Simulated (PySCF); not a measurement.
## Electronic structure of Cl₆OSi₂ in real space

Input file:

```
{"job": {"kind": "uv", "xc": "wB97X-D", "basis": "def2-SVPD", "ip": true, "nstates": 10}, "charge": 0, "multiplicity": 1}
Si    -1.367973     0.585966     0.468708
Cl    -1.934224    -1.008188     1.599407
Cl    -0.839503     2.128617     1.683796
Cl    -2.873800     1.153918    -0.767997
O     -0.093365     0.162532    -0.464266
Si     1.368055    -0.558802    -0.594746
Cl     2.423299    -0.265211     1.119076
Cl     2.339738     0.281468    -2.164105
Cl     1.110503    -2.549750    -0.905543
```

Launched as:

```sh
OMP_NUM_THREADS=1 python probes_run.py task.json out
```

Geometry: PBE0-D3(BJ)/def2-SVP.

Level of theory: wB97X-D/def2-SVPD, SCF density, gas phase in PySCF 2.14.0.

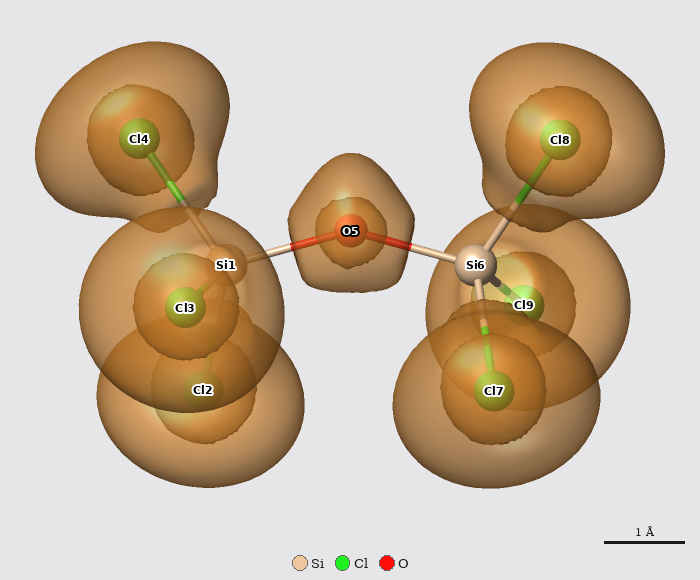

Figure 1. Isosurface of the electron localisation function at 0.75 (orange), seen from one side. Only the valence region is drawn (cores and ρ < 0.01 e/Å³ removed).

### Describe the localisation domains.

The ELF exceeds this value in six regions on Cl in which the atom's valence shell and bonds are merged and one region on O in which the atom's valence shell and bonds are merged. Along the contacts the grid gives the following. Si–O (1.63 Å): the ELF peaks at about 0.85 between the atoms: a shared but strongly polarised pair. Si–Cl (2.03 Å): the ELF peaks at about 0.90 between the atoms; a polar covalent bond.

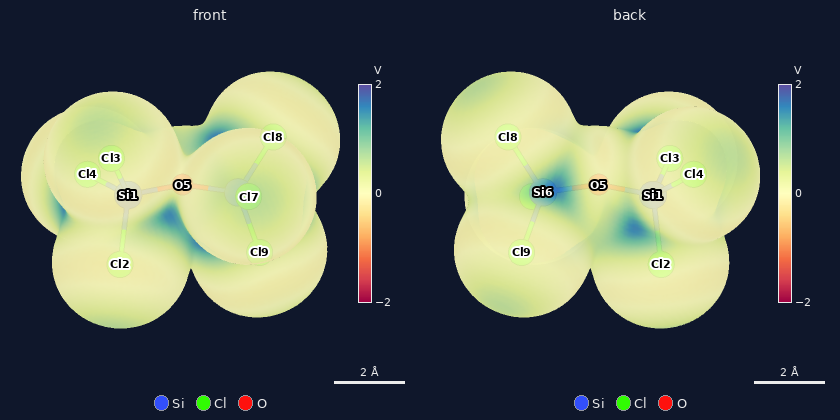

Figure 2. The electrostatic potential painted on the density surface at 0.002 e/bohr³, seen from the front and from behind; the colour scale runs from red (negative) to blue (positive).

### Which sites attract a positive test charge, and which a negative one?

A positive charge is drawn to the negative regions and a negative charge to the positive ones. The most negative region (about −0.1 V) lies over the Cl and O atoms, the most positive (about +1.6 V) over Si1 and Si6. Cl2 shows a σ-hole: about +0.6 V at the tip opposite its bond, against about 0.0 V on its flanks. Cl3 shows a σ-hole: about +0.6 V at the tip opposite its bond, against about 0.0 V on its flanks. Cl4 shows a σ-hole: about +0.6 V at the tip opposite its bond, against about 0.0 V on its flanks. Cl7 shows a σ-hole: about +0.6 V at the tip opposite its bond, against about 0.0 V on its flanks. Cl8 shows a σ-hole: about +0.6 V at the tip opposite its bond, against about 0.0 V on its flanks. Cl9 shows a σ-hole: about +0.6 V at the tip opposite its bond, against about 0.0 V on its flanks.

### What dipole moment does the calculation give?

Its dipole moment is 0.02 D.

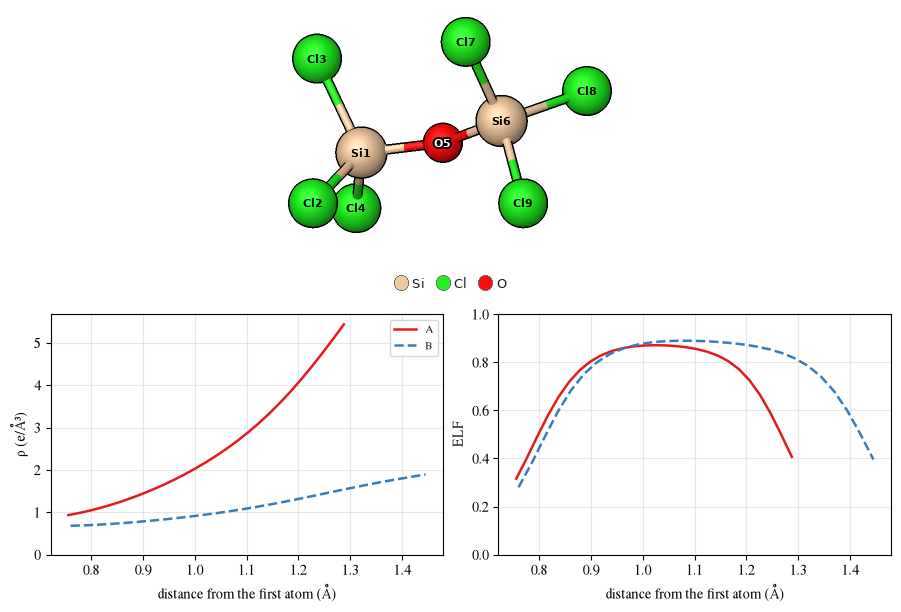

Figure 3. Electron density and electron localisation function along straight lines between neighbouring atoms. The curves leave out the atomic cores. The structure is drawn too.

### Which curve belongs to which contact (Si–Cl and Si–O)? The first atom named is at distance zero.

Curve A: Si–O (1.63 Å): ρ at the midpoint is about 1.1 e/Å³; the ELF peaks at about 0.85 between the atoms (a polar covalent bond). Curve B: Si–Cl (2.03 Å): the density is about 0.93 e/Å³ at the midpoint; the ELF peaks at about 0.90 between the atoms: a polar covalent bond.

Timing: the TDDFT wB97X-D/def2-SVPD run behind this (9 atoms in its input) took 6.2 min of wall time on one thread of Arm Neoverse V1, with a peak memory of 1.4 GiB. The host was shared, so the time is rough.
